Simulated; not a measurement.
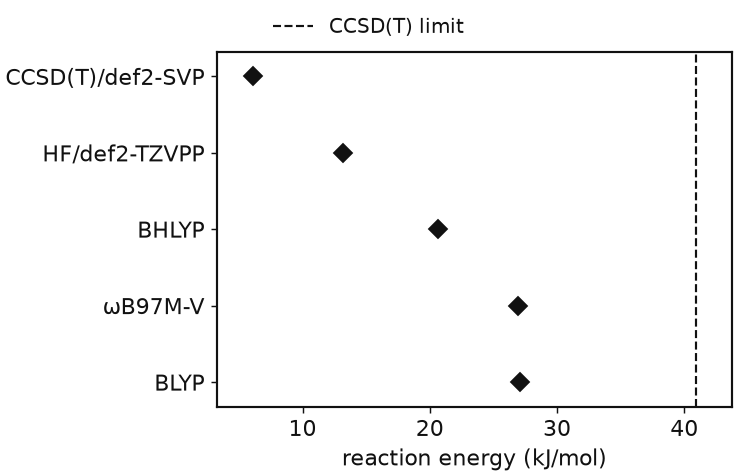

Electronic reaction energy of C₃H₈Te (CC(C)[TeH]) + SiH₄O (O[SiH3]) → C₃H₁₀OSi (CC(C)O[SiH3]) + H₂Te ([TeH2]) (SMILES in brackets) at several levels (functionals in def2-TZVPP unless a basis is named), isolated molecules at PBE0-D4 triple-zeta geometries, minima by their frequencies, no zero-point or thermal terms. The line is frozen-core CCSD(T) at the basis limit (MP2 extrapolated from triple and quadruple zeta, plus CCSD(T) less MP2 in a smaller set). No dispersion term is added to BHLYP and BLYP. The distance of CCSD(T)/def2-SVP to the limit includes basis error. Core potentials past Kr. The limit lies 7.5 kJ/mol from CCSD(T)/def2-TZVPP, so the line itself is uncertain by a part of that.

What do zero-point energy and temperature add?

Zero-point change −8.1 kJ/mol; at 298.15 K and 1 bar the CCSD(T) limit plus thermal terms gives an enthalpy of reaction of 33.6 and a free energy of 35.3 kJ/mol (harmonic PBE0-D4 modes, ideal gas).

What range do the values span, the line included?

From 6.1 kJ/mol (CCSD(T)/def2-SVP) to 41.0 kJ/mol (CCSD(T) limit).

Known limits of this run: outer-core shells are correlated without core-valence functions, which makes the correlated values less sure; spin-orbit coupling is left out, and with Te it can shift these values; one conformer of each flexible molecule.
